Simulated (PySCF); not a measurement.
**CCl2 (SMILES Cl[C]Cl): CCSD(T)/STO-6G**

What is the vertical singlet–triplet gap of CCl2 at CCSD(T)/STO-6G? The job is set up through a Python script.

The results are computed with PySCF 2.14.0.

27 further runs of the same task are left out: 11 that didn't finish, 16 set aside as unsound or not needed.

## (1) Starting point

The species is CCl2 (3 atoms), meant as a singlet with charge 0. SMILES: `Cl[C]Cl`. Geometry: relaxed at PBE0-D4/def2-TZVP.

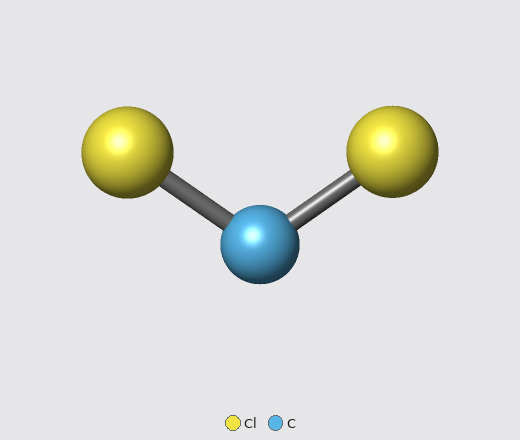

The structure, seen from a chosen angle (chlorine yellow, carbon blue).

## (2) A single-point energy at CCSD(T)/STO-6G

File run.py:

```python
from pyscf import gto, cc

system = gto.Mole()
system.atom = '''
Cl     1.236700    -0.329300     0.644300
C     -0.231600    -0.585100    -0.189800
Cl    -1.005100     0.914500    -0.454500
'''
system.basis = 'sto-6g'
system.verbose = 3
system.max_memory = 1860
system.build()

mf = system.RHF()
mf.conv_tol = 1e-10
mf.kernel()
if not mf.converged:
    mf = mf.newton().run(mf.mo_coeff, mf.mo_occ)

mycc = cc.CCSD(mf, frozen=11)
mycc.kernel()
e_t = mycc.ccsd_t()
e_final = mycc.e_tot + e_t
print(f'total energy: {e_final:.8f} hartree')
```

The run is started by

```bash
OMP_NUM_THREADS=1 python run.py
```

The log of the run:

```text
converged SCF energy = -953.607022592222
E(CCSD) = -953.6918997098337  E_corr = -0.08487711761126307
CCSD(T) correction = -0.00397380792282457
total energy: -953.69587352 hartree
```

Run time: 1.4 s. Hardware: 1 thread of AMD EPYC 7R43 (Zen 3), shared host; peak memory 0.11 GiB.

## (3) The triplet, same level

File calc.py:

```python
from pyscf import gto, scf, cc

mol = gto.M(
    atom='Cl 1.236700 -0.329300 0.644300; C -0.231600 -0.585100 -0.189800; Cl -1.005100 0.914500 -0.454500',
    max_memory=1860,
    charge=0,
    verbose=3,
    basis='sto-6g',
    spin=2,
)

hf = scf.UHF(mol)
hf.conv_tol = 1e-10
hf.kernel()
if not hf.converged:
    hf = hf.newton().run(hf.mo_coeff, hf.mo_occ)

mycc = cc.CCSD(hf, frozen=11)
mycc.kernel()
e_t = mycc.ccsd_t()
energy = mycc.e_tot + e_t
print('E = %.10f Eh' % energy)
```

The run is started by

```bash
OMP_NUM_THREADS=1 python calc.py
```

The log of the run:

```text
WARN: HOMO 0.0253153112198108 >= LUMO -0.221424449164173

converged SCF energy = -953.623388308594  <S^2> = 2.0132517  2S+1 = 3.0088215
E(UCCSD) = -953.679195136115  E_corr = -0.05580682752141291
UCCSD(T) correction = -0.0013950430882296
E = -953.6805901792 Eh
```

Wall time 1.5 s (1 thread of AMD EPYC 7R43 (Zen 3), shared host); peak memory 0.1 GiB.

## (4) Summary of results

At CCSD(T)/STO-6G, 11 core orbitals frozen:

| quantity | value |
| --- | --- |
| singlet: total energy | -953.69587 Eh |
| singlet: dipole moment (Hartree–Fock density) | 0.15 D |
| singlet: HOMO energy (Hartree–Fock orbitals) | -9.51 eV |
| singlet: LUMO energy (Hartree–Fock orbitals) | 3.67 eV |
| singlet: HOMO–LUMO gap (Hartree–Fock orbitals) | 13.18 eV |
| singlet: correlation energy (11 core orbitals frozen) | -88.9 mEh |
| singlet: (T) correction | -3.97 mEh |
| singlet: T1 diagnostic | 0.017 |
| triplet: total energy | -953.68059 Eh |
| triplet: dipole moment (Hartree–Fock density) | 1.38 D |
| triplet: HOMO energy (Hartree–Fock orbitals) (highest over α and β) | -9.46 eV |
| triplet: LUMO energy (Hartree–Fock orbitals) (lowest over α and β) | 3.77 eV |
| triplet: correlation energy (11 core orbitals frozen) | -57.2 mEh |
| triplet: (T) correction | -1.40 mEh |
| triplet: ⟨S²⟩ of the reference determinant | 2.013 |
| triplet: T1 diagnostic | 0.012 |
| vertical energy of the triplet above the singlet | 0.416 eV |

At this shape the triplet lies 0.42 eV (40.1 kJ/mol) above the singlet. In a minimal basis such a difference can be off by several eV, whatever the method. Mulliken charges (singlet) of the mean-field density run from -0.08 on Cl1 to +0.15 on C2. The triples (singlet) make up 4.5 % of the correlation energy. The triples (triplet) make up 2.4 % of the correlation energy.
